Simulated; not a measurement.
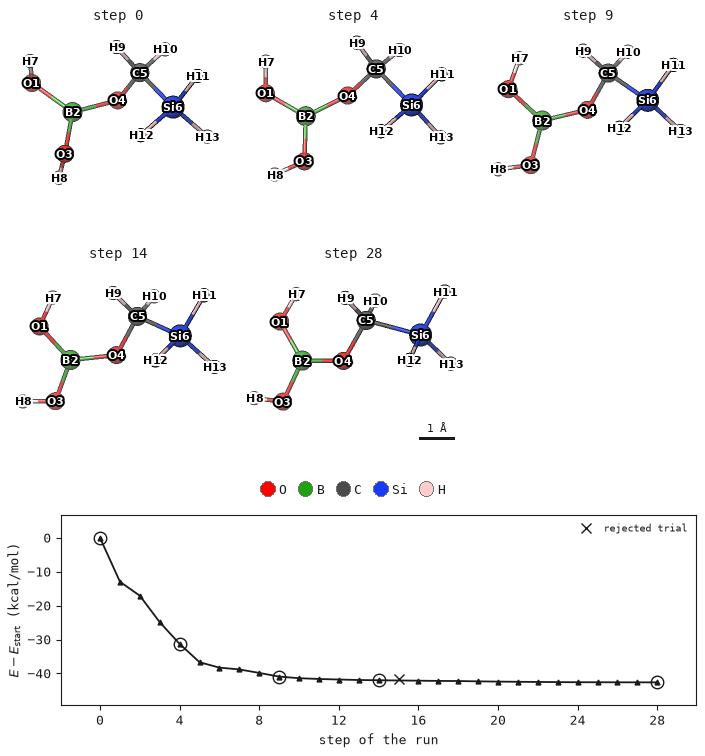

Frames of a relaxation of CH7BO3Si, marked on the history of the run. The picture is a ball-and-stick view, seen at a tilt.

The run was meant to prepare an end point of a later path (hydrogen shift) calculation, from a guessed geometry; whether the relaxed structure still is that end point isn't judged here.

All numbers below come from an electronic-structure code, RKS PBE0-D4/def2-SVP. Set-up: no spin polarisation; force threshold 0.02 eV/Å; at most 50 steps.

**What happens along the run?**

The energy falls by 42.6 kcal/mol in 27 accepted moves (28 points after the start). The largest force component goes from 4 to 0.011 eV/Å. The line search rejected the trial step at point 15 of the run, counted from 0. H8 moves most after the best rigid fit: 1.52 Å. Largest moves by element: H 1.52 Å, O 1.24 Å, C 0.57 Å, Si 0.49 Å, B 0.35 Å. Among the contacts that change: O1–B2 1.517 → 1.369 Å, B2–O3 1.458 → 1.357 Å, B2–O4 1.416 → 1.369 Å, C5–H9 1.154 → 1.110 Å. Bond angles that change, for instance: B2–O1–H7 102.1° → 113.8°, B2–O4–C5 115.0° → 121.6°, H9–C5–H10 102.1° → 106.8°. Among other motions, groups turn about B2–O4 by about 90°, O1–B2 by about 90°, O4–C5 by about 85°. From step 0 to 4: H8 moves most (0.58 Å), energy −31.3 kcal/mol. From step 4 to 9: O and H atoms move most (0.59 Å), energy −9.63 kcal/mol. From step 9 to 14: H8 moves most (0.44 Å), energy −1.07 kcal/mol. From step 14 to 28: O and H atoms move most (0.65 Å), energy −0.62 kcal/mol.

Time and hardware: the PBE0-D4/def2-SVP relaxation behind this (13 atoms in its input) took 83 s of wall time on 2 threads of Intel Xeon Platinum 8488C (Sapphire Rapids), with a peak memory of 0.31 GiB. Command: `dft run input.yaml --threads 2 --pin off --max-ram 3072MiB --backend cpu --events-out ev --progress --plain --runs-dir out`. The host was shared, and the program was a development build.
